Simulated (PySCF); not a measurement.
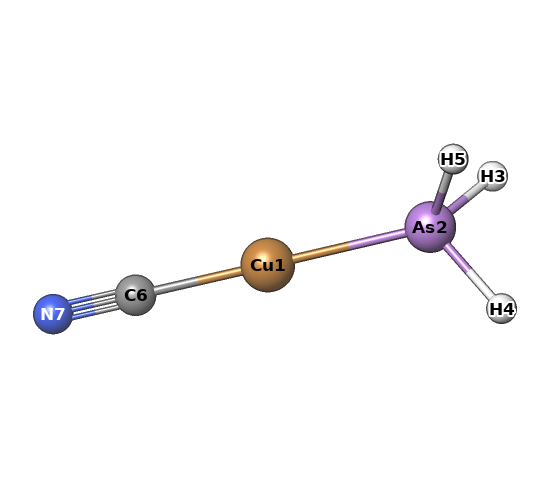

The species is neutral and a spin singlet. The geometry was computed by an optimisation with PBE0-D3(BJ)/def2-SVP. No frequency run is at hand to confirm it as a minimum. Properties computed with PBE/pcJ-1 (pcSseg-1 on As) (pcSseg-1 on Cu) indirect spin-spin coupling, non-relativistic, gas phase (PySCF 2.14.0). Isotopes: 13C, 1H, 15N.

Give the spin–spin coupling constants of these pairs, with the number of bonds between them: C6/N7, H3/H5, H3/H4, H4/H5, H3/C6, H4/C6, H5/C6.

```
  pair  bonds apart  J (Hz)
C6, N7            1    −5.6
H3, H5            2    −8.5
H3, H4            2    −8.4
H4, H5            2    −8.6
H3, C6            3     1.2
H4, C6            3     1.1
H5, C6            3     0.9
```

Time and hardware: the PySCF run behind this (7 atoms in its input) needed 25 s on one thread (processor not recorded).
